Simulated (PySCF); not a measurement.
## Electronic structure of C$_{2}$H$_{5}$F$_{3}$Si (SiEtF3) in real space

```yaml
atoms:
  - { symbol: Si, position_ang: [-0.4724, -0.4067, -1.2771] }
  - { symbol: C, position_ang: [-0.1887, -0.4408, 0.5389] }
  - { symbol: C, position_ang: [0.6670, 0.7211, 1.0439] }
  - { symbol: H, position_ang: [0.2776, -1.4112, 0.7815] }
  - { symbol: H, position_ang: [-1.1767, -0.4504, 1.0302] }
  - { symbol: H, position_ang: [0.8101, 0.6653, 2.1330] }
  - { symbol: H, position_ang: [1.6632, 0.7177, 0.5762] }
  - { symbol: H, position_ang: [0.1997, 1.6918, 0.8189] }
  - { symbol: F, position_ang: [0.9095, -0.4224, -2.0960] }
  - { symbol: F, position_ang: [-1.2591, 0.9151, -1.7389] }
  - { symbol: F, position_ang: [-1.3321, -1.6648, -1.7800] }
```

Geometry: PBE0-D3(BJ)/def2-SVP.

Method: PySCF, B3LYP/def2-SVPD, SCF density, gas phase.

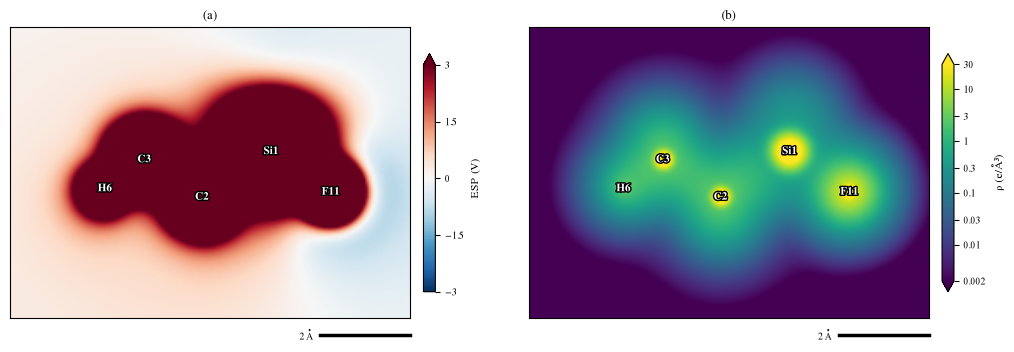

Figure 1. (a) electrostatic potential; (b) electron density on the plane of atoms Si1, C2 and C3.

**Interpret the plot.**

- Atoms in the plane: Si, C, H and F.
- C–C (1.53 Å): ρ at the midpoint is about 1.6 e/Å³.
- Si–F (1.60 Å): ρ at the midpoint is about 1.1 e/Å³.
- C–Si (1.84 Å): ρ at the midpoint is about 1.1 e/Å³.
- C–H (1.10 Å): the density is about 1.9 e/Å³ at the midpoint.
- In this plane, outside the dense part of the molecule, the potential is most negative (−0.8 V) near F11.

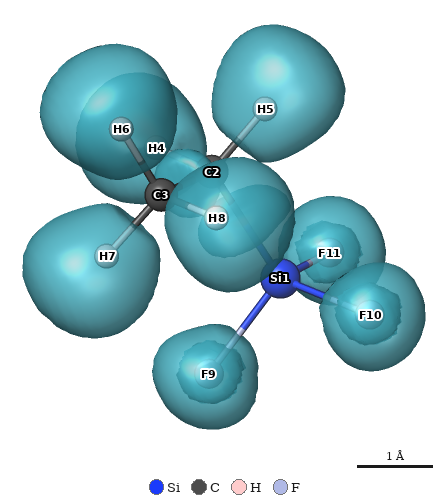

Figure 2. Isosurface of the ELF at 0.8 (cyan), seen at an oblique angle. Only the valence region is drawn (cores and ρ < 0.01 e/Å³ removed).

**Describe the localisation domains.**

The ELF exceeds this value in one region between bonded C–C atoms (shared pairs), one region between bonded C–Si atoms (shared pairs), five regions around hydrogen nuclei and three regions wrapped around F (its lone pairs, merged into a ring or cap). Profiles from the grid: C–C (1.53 Å): the ELF peaks at about 0.95 between the atoms (a covalent bond). Si–F (1.60 Å): the ELF peaks at about 0.85 in the valence shell of F, 0.6 Å from its nucleus, and is about 0.50 at the midpoint.

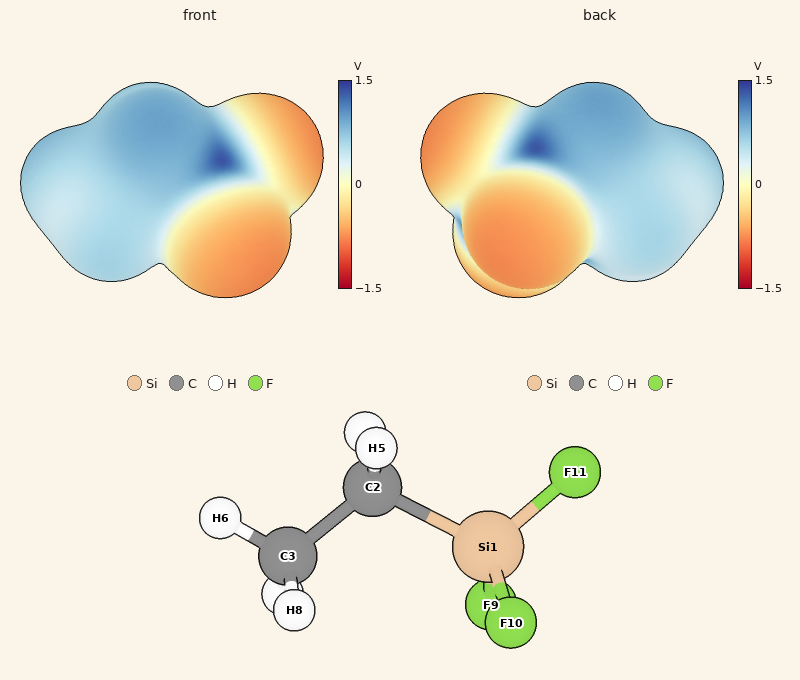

Figure 3. The electrostatic potential painted on the density surface at 0.001 e/bohr³, seen from the front and from behind; red is negative and blue positive. The bare structure is drawn below in the same view.

**Where is the surface potential most negative and most positive?**

The most negative region (about −0.8 V) lies over F9, F10 and F11, the most positive (about +1.3 V) over Si1.

**What dipole moment does the calculation give?**

Its dipole moment is 2.85 D.

Timing: the TDDFT B3LYP/def2-SVPD run behind this (11 atoms in its input) took 81 s of wall time on one thread of Intel Xeon at 2.5 GHz, with a peak memory of 0.78 GiB. The host was shared with other jobs, which can slow a run.
